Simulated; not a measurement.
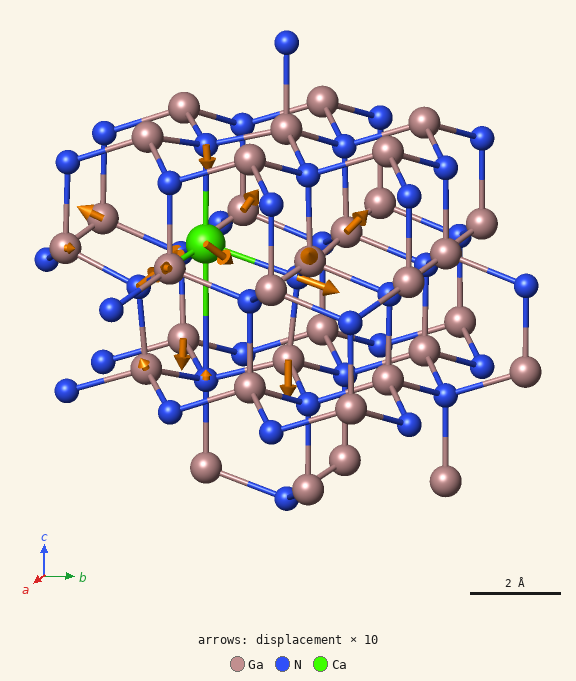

A relaxation of a defect cell of composition Ga47N48Ca (cell charge +1). The starting structure is drawn; orange arrows show the displacements, magnified 10 times.

Style: ball-and-stick. Shown: the atoms within 5.8 Å of the atom that moves most (axes of the cell of the calculation), slightly off an axis.

The atoms of the start lie slightly off their symmetric places, so part of the fall in energy undoes that.

Level of theory: DFT, HSE06, PAW, plane waves. Set-up: plane-wave cutoff 420 eV; k-point mesh 1 × 1 × 1; mesh shifted by (0.25, 0.25, 0.25); collinear spin; atoms relaxed in a fixed cell; force threshold 0.03 eV/Å; at most 80 steps.

Question: What did the optimiser do to the structure, and how much energy did it gain?

Answer: The atom that moves furthest is an N atom (0.10 Å along [0 3 −1]). Largest moves by element: N 0.10 Å, Ca 0.10 Å, Ga 0.09 Å. The cell stays as it was. Some distances before and after: Ca–N 3.095 → 3.015 Å, Ga–N 1.909 → 1.985 Å, Ga–N 1.896 → 1.955 Å, Ca–N 2.217 → 2.258 Å. Bond angles that change, for instance: N–Ga–N 103.0° → 96.9°, N–Ga–N 100.0° → 95.7°, N–Ca–N 111.3° → 115.4°. Over 8 geometry steps the energy falls by 0.253 eV per cell of the calculation. The largest force component goes from 0.67 to 0.013 eV/Å. Cost: 6.7 min on 1 × NVIDIA GB300 Max-Q with 8 threads of Arm Neoverse-V2, peak memory 5.7 GiB.

Limits of the set-up: the cell is charged, on a uniform background, and energies carry no finite-size correction.
